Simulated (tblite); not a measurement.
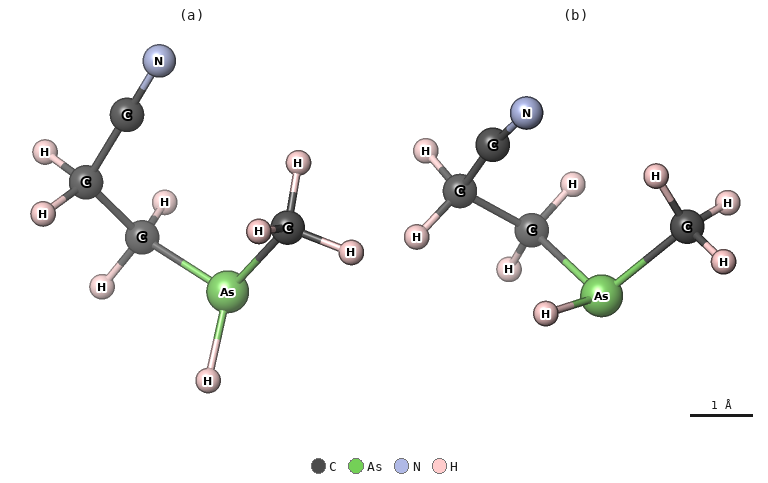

The structure of C4H8AsN (charge +1, multiplicity 2) before (left) and after (right) a relaxation, at one scale.

The picture is a ball-and-stick view, seen at a tilt.

These are results of GFN2-xTB geometry optimisation, gas phase in tblite, not measurements. 

> What changed between the two?

The atom that moves furthest after the best rigid fit is an H atom (1.63 Å). Largest moves by element: H 1.63 Å, N 1.11 Å, C 0.66 Å, As 0.29 Å. Near-neighbour distances that change, for instance: As–C 1.910 → 2.008 Å, As–H 1.545 → 1.493 Å, C–C 1.486 → 1.530 Å, C–H 1.135 → 1.093 Å. Bond angles that change, for instance: C–As–H 115.4° → 104.1°, C–As–H 114.4° → 103.9°, As–C–C 118.2° → 110.2°. After 143 geometry steps the energy has fallen by 65.9 kJ/mol. Cost: 0.68 s on 1 thread of Arm Neoverse V2, with other jobs on the host.
